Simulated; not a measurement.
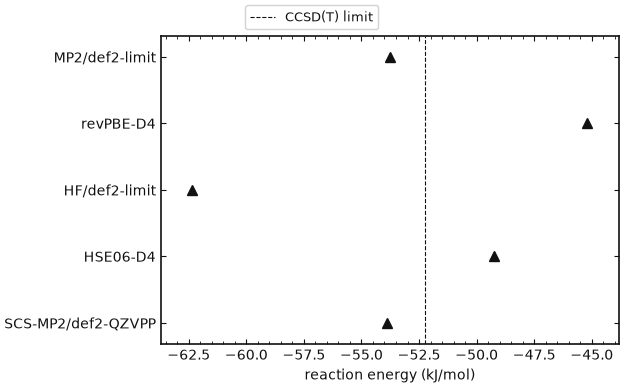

Electronic reaction energy of AlNH₄SO ([NH2][Al]([OH])[SH]) + HBr (Br) → AlNH₃OBr ([NH2][Al]([OH])[Br]) + H₂S (S) (SMILES in brackets) at several levels (functionals in def2-TZVPP unless a basis is named), isolated molecules at PBE0-D4 triple-zeta geometries, minima by their frequencies, no zero-point or thermal terms. The line is frozen-core CCSD(T) at the basis limit (MP2 extrapolated from triple and quadruple zeta, plus CCSD(T) less MP2 in a smaller set). The distance of SCS-MP2/def2-QZVPP to the limit includes basis error.

**What range do the values span, the line included?**

From −62.4 kJ/mol (HF/def2-limit) to −45.2 kJ/mol (revPBE-D4).

**Which level comes closest to the line (CCSD(T) limit), and which misses most?**

Closest MP2/def2-limit (−53.8 kJ/mol), against −52.2 kJ/mol; farthest HF/def2-limit (−62.4 kJ/mol).

Note: no scalar relativity up to krypton; outer-core shells are correlated without core-valence functions, which makes the correlated values less sure.
